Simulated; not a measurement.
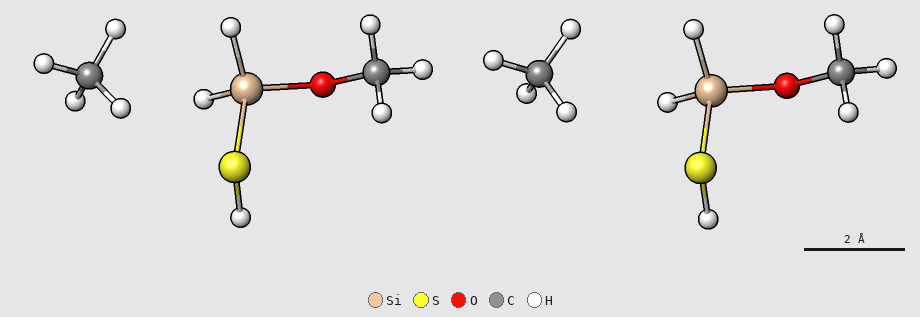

Two geometries of C$_{2}$H$_{10}$OSSi, drawn at one scale. One is the start of a relaxation, the other its converged end. Style: ball-and-stick. Shown at a tilt.

These are results of an electronic-structure code, RKS LDA/6-31G*, not measurements. (no spin polarisation; force threshold 0.03 eV/Å; at most 50 steps)

Which of the two is the end point?

The right one is the relaxed one. The run was meant to prepare an end point of a later path (reaction) calculation, from a guessed geometry; whether the relaxed structure still is that end point isn't judged here. After 5 accepted moves (6 points after the start) the energy has fallen by 4.65 kJ/mol. Largest force component: 0.67 eV/Å at the start, 0.018 eV/Å at the end. The line search rejected the trial step at point 2 of the run, counted from 0. The largest move after the best rigid fit is that of an H atom, 0.30 Å. Largest moves by element: H 0.30 Å, C 0.21 Å, S 0.13 Å, Si 0.11 Å, O 0.09 Å. Near-neighbour distances that change, for instance: C–H 1.089 → 1.105 Å, S–Si 2.156 → 2.143 Å.

Limits of the set-up: the start holds two separate molecules, 2.5 Å apart at their closest, whose relative position is a soft coordinate and is computed without a dispersion correction.

Timing: the LDA/6-31G* relaxation behind this (15 atoms in its input) took 15 s on 2 threads of Intel Xeon Platinum 8488C (Sapphire Rapids), with a peak memory of 0.17 GiB. Command: `dft run input.yaml --threads 2 --pin off --max-ram 3072MiB --backend cpu --events-out ev --progress --plain --runs-dir out`. The host was shared, and the program was a development build.
